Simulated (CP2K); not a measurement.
# PM6 run of SiH2ClF (SMILES F[SiH2]Cl)

What is the vertical singlet–triplet gap of SiH2ClF at PM6? 

The results are computed with CP2K 2026.2.

3 further runs of the same task are left out: 1 that didn't finish, 2 set aside as unsound or not needed.

## (1) The molecule

SiH2ClF: 5 atoms, total charge 0, spin state singlet. SMILES: `F[SiH2]Cl`. The coordinates come from a GFN2-xTB relaxation.

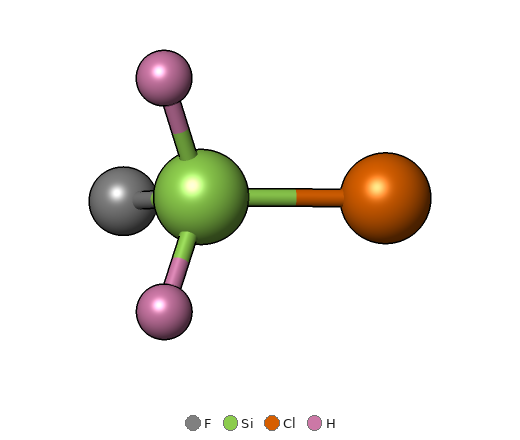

Viewed from a chosen angle; fluorine grey, silicon green, chlorine orange, hydrogen pink.

## (2) Energy and gradient at PM6

File mol.inp:

```
&FORCE_EVAL
  METHOD QUICKSTEP
  &DFT
    &QS
      METHOD PM6
      EPS_DEFAULT 1.0E-10
      &SE
        &COULOMB
          CUTOFF [angstrom] 50
          RC_RANGE [angstrom] 0
        &END COULOMB
        &EXCHANGE
          CUTOFF [angstrom] 50
          RC_RANGE [angstrom] 0
        &END EXCHANGE
      &END SE
    &END QS
    &POISSON
      PERIODIC NONE
      POISSON_SOLVER ANALYTIC
    &END POISSON
    &SCF
      SCF_GUESS ATOMIC
      EPS_SCF 1.0E-07
      MAX_SCF 40
      &OT
        MINIMIZER CG
        PRECONDITIONER FULL_ALL
      &END OT
      &OUTER_SCF
        EPS_SCF 1.0E-07
        MAX_SCF 5
      &END OUTER_SCF
    &END SCF
    &PRINT
      &MOMENTS
        PERIODIC F
        REFERENCE COM
        MAX_MOMENT 1
      &END MOMENTS
      &MO_CUBES
        NLUMO 5
        NHOMO -1
        WRITE_CUBE F
      &END MO_CUBES
      &HIRSHFELD OFF
      &END HIRSHFELD
    &END PRINT
  &END DFT
  &SUBSYS
    &CELL
      ABC 10.5 10.5 10.7
      PERIODIC NONE
    &END CELL
    &COORD
      UNIT bohr
      F     -0.8720330     0.2473651     2.7943758
      Si     0.1919962    -0.1382524    -0.0208815
      Cl    -2.0346681     1.8295572    -2.3405770
      H     -0.0129257    -2.8289011    -0.4791779
      H      2.7276118     0.8902500     0.0462605
    &END COORD
    &TOPOLOGY
      &CENTER_COORDINATES
      &END CENTER_COORDINATES
    &END TOPOLOGY
  &END SUBSYS
  &PRINT
    &FORCES ON
    &END FORCES
  &END PRINT
&END FORCE_EVAL

&GLOBAL
  PROJECT_NAME mol
  RUN_TYPE ENERGY_FORCE
  PRINT_LEVEL MEDIUM
&END GLOBAL
```

Launch:

```
$ OMP_NUM_THREADS=1 cp2k.psmp -i mol.inp -o mol.out
```

What it wrote:

```text
CP2K| version string:                                       CP2K version 2026.2
[...]
 GLOBAL| Method name                                                        CP2K
[...]
 GLOBAL| Run type                                                   ENERGY_FORCE
[...]
                             - Atoms:                                          5
[...]
                             - Spherical basis functions:                     24
[...]
 Number of electrons:                                                         20
[...]
     1 OT CG       0.15E+00    0.0     0.32414236       -27.7014352193 -2.77E+01
[...]
     4 OT CG       0.38E+00    0.0     0.00000004       -30.4630940672 -3.02E-12
  *** SCF run converged in     4 steps ***
  Core-core repulsion energy [eV]:                            737.71811364856853
  Core Hamiltonian energy [eV]:                             -1358.19085341869936
  Two-electron integral energy [eV]:                         -416.94041270299357
  Electronic energy [eV]:                                   -1566.66105977019606
  Total energy [eV]:                                         -828.94294612162753
  Atomic reference energy [eV]:                               823.28436429273370
  Heat of formation [kcal/mol]:                              -130.49000726462143
[...]
 SE_DIPOLE| Moment [Debye]         -1.01418030       0.60140429       1.02451801
 SE_DIPOLE| Derivative [a.u.]       0.00000000       0.00000000       0.00000000
 *** WARNING in qs_scf_post_se.F:140 :: Printing of MO cube files not ***
 *** implemented for Semi-Empirical method.                           ***
 ENERGY| Total FORCE_EVAL ( QS ) energy [hartree]            -30.463094067224620
 FORCES| Atomic forces [hartree/bohr]
 FORCES|   Atom     x               y               z               |f|
 FORCES|      1  3.27094373E-03 -7.85044906E-04 -1.13848197E-02   1.18713727E-02
 FORCES|      2 -1.41015611E-03 -2.04976429E-03  2.16791539E-02   2.18214524E-02
 FORCES|      3 -4.51129741E-03  4.12333004E-03 -5.60897383E-03   8.29543503E-03
 FORCES|      4  1.55050273E-03 -3.49068973E-04 -2.30385887E-03   2.79887005E-03
 FORCES|      5  1.10000706E-03 -9.39451871E-04 -2.38150143E-03   2.78641964E-03
 FORCES| Sum    -1.38777878E-16 -1.38777878E-17  3.74700271E-16
 FORCES| Total atomic force                                       3.99815189E-16
[...]
```

Run time: 0.97 s. Hardware: 1 thread of Arm Neoverse N1, shared host; peak memory 0.14 GiB.

## (3) The triplet

File job.inp:

```
&GLOBAL
    PROJECT job
    RUN_TYPE ENERGY_FORCE
    PRINT_LEVEL MEDIUM
&END GLOBAL

&FORCE_EVAL
    METHOD QS
    &DFT
        MULTIPLICITY 3
        SPIN_POLARIZED T
        &QS
            METHOD PM6
            EPS_DEFAULT 1.0E-10
            &SE
                &COULOMB
                    CUTOFF [angstrom] 50
                    RC_RANGE [angstrom] 0
                &END COULOMB
                &EXCHANGE
                    CUTOFF [angstrom] 50
                    RC_RANGE [angstrom] 0
                &END EXCHANGE
            &END SE
        &END QS
        &POISSON
            PERIODIC NONE
            POISSON_SOLVER ANALYTIC
        &END POISSON
        &SCF
            SCF_GUESS ATOMIC
            EPS_SCF 1.0E-07
            MAX_SCF 100
            ADDED_MOS 4
            &DIAGONALIZATION
                ALGORITHM STANDARD
            &END DIAGONALIZATION
            &MIXING
                METHOD DIRECT_P_MIXING
                ALPHA 0.4
            &END MIXING
        &END SCF
        &PRINT
            &MOMENTS
                PERIODIC F
                REFERENCE COM
                MAX_MOMENT 1
            &END MOMENTS
            &MO ON
                ENERGIES T
                OCCUPATION_NUMBERS T
                NDIGITS 6
                &EACH
                    QS_SCF 0
                &END EACH
                ADD_LAST NUMERIC
            &END MO
            &HIRSHFELD OFF
            &END HIRSHFELD
        &END PRINT
    &END DFT
    &SUBSYS
        &CELL
            ABC 10.5 10.5 10.7
            PERIODIC NONE
        &END CELL
        &COORD
            UNIT bohr
            F     -0.8720330     0.2473651     2.7943758
            Si     0.1919962    -0.1382524    -0.0208815
            Cl    -2.0346681     1.8295572    -2.3405770
            H     -0.0129257    -2.8289011    -0.4791779
            H      2.7276118     0.8902500     0.0462605
        &END COORD
        &TOPOLOGY
            &CENTER_COORDINATES
            &END CENTER_COORDINATES
        &END TOPOLOGY
    &END SUBSYS
    &PRINT
        &FORCES ON
        &END FORCES
    &END PRINT
&END FORCE_EVAL
```

Launch:

```
$ OMP_NUM_THREADS=1 cp2k.psmp job.inp > job.out
```

What it wrote:

```text
CP2K| version string:                                       CP2K version 2026.2
[...]
 GLOBAL| Method name                                                        CP2K
[...]
 GLOBAL| Run type                                                   ENERGY_FORCE
[...]
                             - Atoms:                                          5
[...]
                             - Spherical basis functions:                     24
[...]
 Number of electrons:                                                         11
[...]
     1 P_Mix/Diag. 0.40E+00    0.0     0.43940823       -27.8066183347 -2.78E+01
[...]
    36 DIIS/Diag.  0.31E-07    0.0     0.00000004       -30.2791234979 -7.11E-14
  *** SCF run converged in    36 steps ***
  Core-core repulsion energy [eV]:                            737.71811364856853
  Core Hamiltonian energy [eV]:                             -1346.60945247227824
  Two-electron integral energy [eV]:                         -430.09102703314232
  Electronic energy [eV]:                                   -1561.65496598884943
  Total energy [eV]:                                         -823.93685234028089
  Atomic reference energy [eV]:                               823.28436429273370
  Heat of formation [kcal/mol]:                               -15.04673302235499
[...]
 SE_DIPOLE| Moment [Debye]         -0.18899841      -0.21946208       2.53980227
 SE_DIPOLE| Derivative [a.u.]       0.00000000       0.00000000       0.00000000
 ENERGY| Total FORCE_EVAL ( QS ) energy [hartree]            -30.279123497857778
 FORCES| Atomic forces [hartree/bohr]
 FORCES|   Atom     x               y               z               |f|
 FORCES|      1 -5.28188692E-03  2.07637426E-03  1.28843411E-02   1.40789170E-02
 FORCES|      2 -6.77882894E-03  4.18439232E-03  5.89251915E-03   9.90875587E-03
 FORCES|      3 -1.23068732E-02  1.09122128E-02 -1.31143802E-02   2.10362184E-02
 FORCES|      4  4.51341672E-03 -1.90009939E-02 -4.30890061E-03   1.99993831E-02
 FORCES|      5  1.98541723E-02  1.82801456E-03 -1.35357936E-03   1.99840430E-02
 FORCES| Sum    -9.71445147E-17 -2.42861287E-16 -9.36750677E-16
 FORCES| Total atomic force                                       9.72584440E-16
[...]
```

It took 0.5 s on 1 thread of Arm Neoverse N1, shared host; peak memory 0.14 GiB.

## (4) What came out

Level: PM6.

| quantity | value |
| --- | --- |
| singlet: total energy | -30.46309 Eh |
| singlet: dipole moment | 1.56 D |
| singlet: heat of formation at this unrelaxed shape | -130.5 kcal/mol |
| singlet: largest force on an atom | 1.122 eV/Å |
| triplet: total energy | -30.27912 Eh |
| triplet: dipole moment | 2.56 D |
| triplet: HOMO energy (highest over α and β) | -6.44 eV |
| triplet: LUMO energy (lowest over α and β) | -5.25 eV |
| triplet: heat of formation at this unrelaxed shape | -15.0 kcal/mol |
| triplet: largest force on an atom | 1.082 eV/Å |
| vertical energy of the triplet above the singlet | 5.006 eV |

At this shape the triplet lies 5.01 eV (483 kJ/mol) above the singlet. The largest force (singlet) is 1.12 eV/Å: the shape isn't a stationary point for this species at this level.
